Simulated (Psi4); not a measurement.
# MP2/cc-pVDZ (density fitting, density fitting for correlation, sweep point 1) run of ClHOSi (SMILES O[Si]Cl)

Aim: the electronic atomisation energy of ClHOSi at MP2/cc-pVDZ (density fitting, density fitting for correlation, sweep point 1), from 5 runs. 

Program for the calculation: Psi4 1.11.

**1. Starting point**

ClHOSi: 4 atoms, total charge 0, spin state singlet. As SMILES, `O[Si]Cl`. The shape is that of a PBE0-D4/def2-TZVP optimisation.

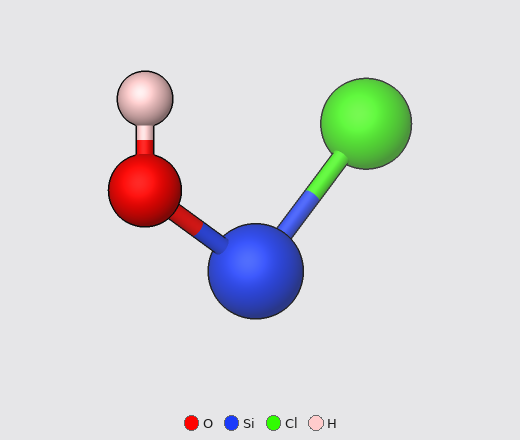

The structure, seen from a chosen angle (oxygen red, silicon blue, chlorine green, hydrogen pink).

**2. A single-point energy at MP2/cc-pVDZ (density fitting, density fitting for correlation, sweep point 1) (run 1)**

job.inp reads:

```
memory 1.6 GB

molecule system {
  O     -0.911800     0.450200    -0.308700
  Si    -0.434200    -0.789700     0.647000
  Cl     1.662300    -0.701000     0.421400
  H     -0.260800     0.980400    -0.780000
  symmetry c1
}

set {
  basis cc-pVDZ
  reference rhf
  puream true
  scf_type df
  num_frozen_docc 11
}

energy('mp2')
```

Run with:

```
$ psi4 -n 1 job.inp job.out
```

job.out:

```text
Psi4 1.11 release

   => Loading Basis Set <=

    Name: CC-PVDZ
    Role: ORBITAL
    Keyword: BASIS

         ---------------------------------------------------------
                                   SCF
                              RHF Reference
                        1 Threads,   1525 MiB Core
         ---------------------------------------------------------

  ==> Geometry <==

    Molecular point group: c1
    Full point group: C1

    Geometry (in Angstrom), charge = 0, multiplicity = 1:

[... 94 lines left out ...]
   @DF-RHF iter   1:  -823.87534432871314   -6.56694e-01   7.46851e-03 ADIIS/DIIS
[... 4 lines left out ...]
   @DF-RHF iter   6:  -823.94842900290962   -3.91776e-06   1.02043e-05 DIIS
[... 4 lines left out ...]
   @DF-RHF iter  11:  -823.94842963198255   -5.22959e-12   7.12814e-09 DIIS
[... 36 lines left out ...]
    One-Electron Energy =               -1402.2547817052702612
[... 18 lines left out ...]
 Dipole Z            :          0.8947789           -1.1208639           -0.2260850
[... 47 lines left out ...]
	 Correlation Energy        =      -0.4006853836060066 [Eh]
[... 9 lines left out ...]
	 SCS Total Energy          =    -824.3380854514599605 [Eh]
[... 2 lines left out ...]
	total time  =          0 seconds =       0.00 minutes

    Psi4 run time: 0:00:04.29
```

Wall time 7.5 s (1 thread of Intel Xeon at 2.50GHz (Skylake/Cascade Lake), shared host); peak memory 0.26 GiB.

**3. The Cl atom (run 2)**

calc.dat reads:

```
memory 1600 mb

molecule {
  0 2
  Cl     0.000000     0.000000     0.000000
  symmetry c1
}

set basis cc-pVDZ
set reference uhf
set puream true
set scf_type df
set num_frozen_docc 5
set maxiter 150

energy_value = energy("mp2")
```

Run the same way, it converges to -459.58092 Eh (log not shown).

Runs 3 to 4 aren't shown in full; the table further down has their settings and results.

**4. The Si atom (run 5)**

input.dat reads:

```
memory 1600 mb

molecule geom {
  0 3
  Si     0.000000     0.000000     0.000000
  symmetry c1
}

set {
  reference       uhf
  puream          true
  scf_type        df
  num_frozen_docc 5
  maxiter         150
}

energy('mp2/cc-pVDZ')
```

Run the same way, it converges to -288.89501 Eh (log not shown).

**5. All runs side by side**

| run | level | frozen core orbitals | SCF iteration cap | fitting correlation | partner | energy (Eh) | HOMO energy (eV) | LUMO energy (eV) | correlation energy (mEh) | wall time |
| --- | --- | --- | --- | --- | --- | --- | --- | --- | --- | --- |
| 1 | MP2/cc-pVDZ (density fitting, density fitting for correlation, sweep point 1) | 11 | – | density fitting | base | -824.349115 | -10.09 | 1.28 | -400.7 | 7.5 s |
| 2 | UMP2/cc-pVDZ (density fitting, density fitting for correlation, sweep point 1) | 5 | 150 | density fitting | atoms | -459.580923 | -12.93 | -0.90 | -109.8 | 5.4 s |
| 3 | UHF/cc-pVDZ (density fitting, sweep point 1) | 0 | 150 | – | atoms | -0.499278 | -13.59 | – | – | 3.3 s |
| 4 | UMP2/cc-pVDZ (density fitting, density fitting for correlation, sweep point 1) | 1 | 150 | density fitting | atoms | -74.894130 | -13.95 | 3.61 | -102.0 | 3.3 s |
| 5 | UMP2/cc-pVDZ (density fitting, density fitting for correlation, sweep point 1) | 5 | 150 | density fitting | atoms | -288.895014 | -8.14 | 0.03 | -44.9 | 5.7 s |

**6. What came out**

Level: MP2/cc-pVDZ (density fitting, density fitting for correlation, sweep point 1), 11 core orbitals frozen.

| quantity | value |
| --- | --- |
| Si atom: total energy | -288.89501 Eh |
| Si atom: HOMO energy (Hartree–Fock orbitals) (highest over α and β) | -8.14 eV |
| Si atom: LUMO energy (Hartree–Fock orbitals) (lowest over α and β) | 0.03 eV |
| Si atom: correlation energy (5 core orbitals frozen) | -44.9 mEh |
| Si atom: ⟨S²⟩ | 2.011 |
| electronic atomisation energy | 13.055 eV |

Taking the molecule apart into free atoms costs 13.06 eV (301 kcal/mol), before zero-point energy and without spin-orbit coupling. All runs together took 25 s, the longest 7.5 s.
